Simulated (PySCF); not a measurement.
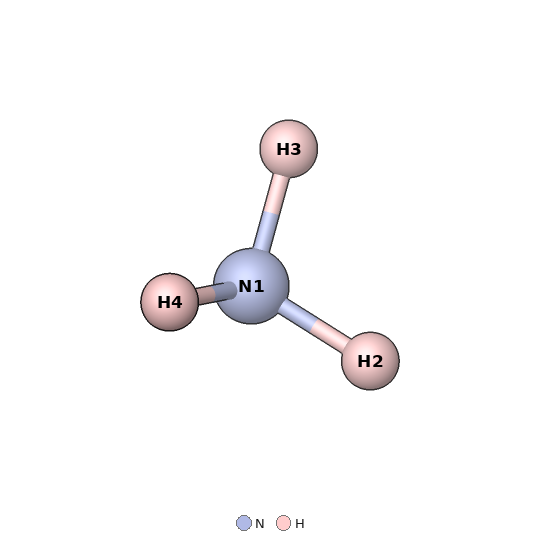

Atoms carry their numbers in the input. The computed structure is the end point of a PBE0-D4/def2-TZVP optimisation. No frequency run is at hand to confirm it as a minimum.

Estimate the angles H2–N1–H3.

```json
{"angle": "H2–N1–H3", "degrees": "107.1"}
```

The PBE0-D4/def2-TZVP relaxation behind this (4 atoms in its input) took 2.3 s of wall time on 4 threads of Arm Neoverse V2. The host was shared with other jobs, which can slow a run.
